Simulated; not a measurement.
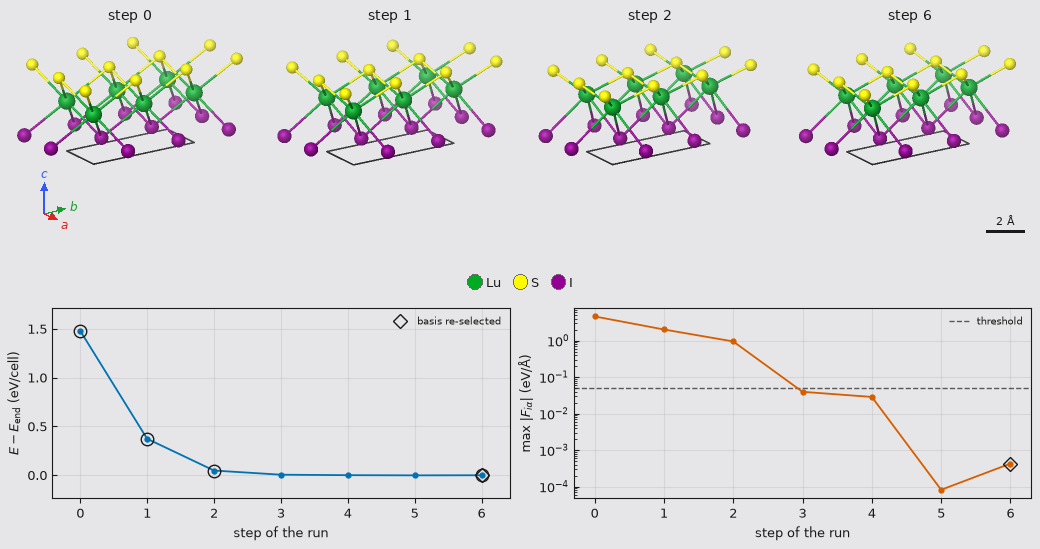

Frames of a relaxation of a slab of composition LuSI (coarse preliminary run), marked on the history of the run. Style: ball-and-stick. Shown: the 1 × 2 repeat of the cell, outlined in the plane, without the vacuum, slightly off an axis.

Computed with DFT PBE+D3(BJ), scalar-relativistic, plane waves, PAW. Set-up: plane-wave cutoff 420 eV; k-point mesh 6 × 6 × 1; occupations gaussian; smearing width 0.1 eV; no spin polarisation; cell and atoms relaxed; force threshold 0.05 eV/Å; at most 80 steps.

Q: Describe the path.

A: The Lu atom moves most relative to the cell and the layer's centre: 0.31 Å along the normal (+c). By element the largest moves are Lu 0.31 Å, S 0.26 Å, I 0.05 Å. In the plane the drawn cell goes a 4.195 → 4.026 Å (−4.0 %), b 8.389 → 8.052 Å (−4.0 %). Some distances before and after: Lu–S 2.963 → 2.587 Å, I–Lu 2.963 → 3.112 Å. Among the angles between lasting bonds that change: S–Lu–I 180.0° → 164.4°, S–Lu–S 90.1° → 102.2°, Lu–S–Lu 90.1° → 102.2°. Over 5 accepted moves (6 points after the start) the energy falls by 1.480 eV per cell of the calculation. The largest force component goes from 4.6 to 0.00043 eV/Å. The SCF was repeated once at an unchanged geometry on a basis and grid sized afresh for the cell, which shifted the energy by 1.1 meV per cell of the calculation at most. The run took 49 s on 2 threads of Arm Neoverse V1, on a shared host, peak memory 0.66 GiB. From step 0 to 1: the Lu atom moves most (0.20 Å), energy −1.107 eV per cell of the calculation. From step 1 to 2: Lu and S atoms move most (0.18 Å), energy −0.326 eV per cell of the calculation. From step 2 to 6: the S atom moves most (0.07 Å), energy −48.3 meV per cell of the calculation.
